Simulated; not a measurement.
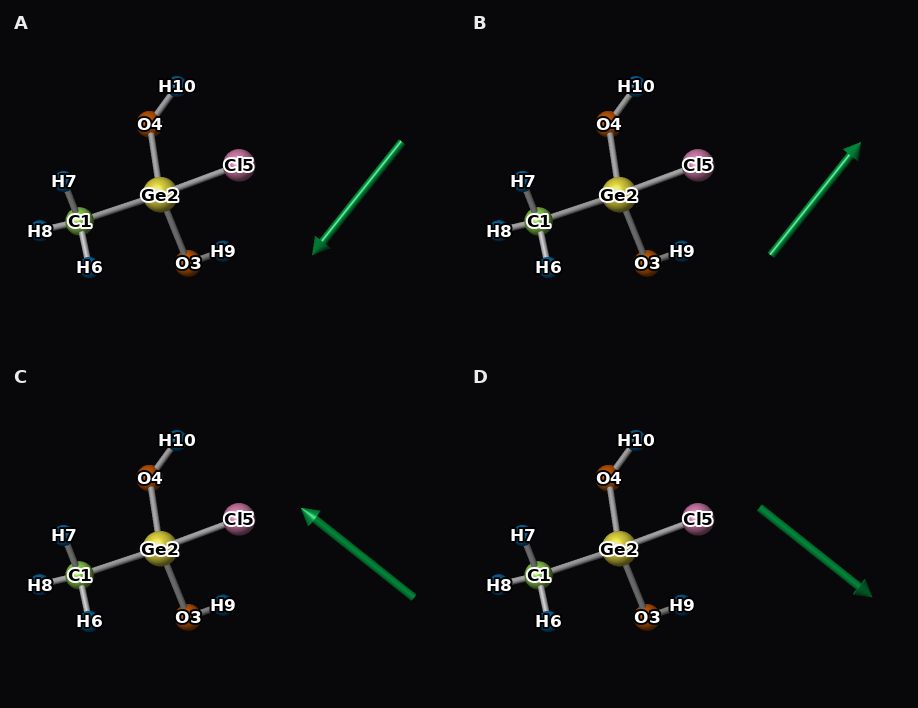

The same molecule four times, each with an arrow. Computed geometry: PBE0-D4/def2-TZVP optimisation. No frequency run is at hand to confirm it as a minimum. Properties computed with RKS B3LYP-D4/def2-TZVPP.

Which arrow points along the dipole moment, from the negative to the positive end?

C. The dipole moment is 0.87 D; it points from the side of H9 to the side of H7 (the outermost atoms at the two ends).

The B3LYP-D4/def2-TZVPP single point behind this (10 atoms in its input) took 8 s of wall time on 2 threads of AMD EPYC 7R13. The host was shared with other jobs. The program was a development build.
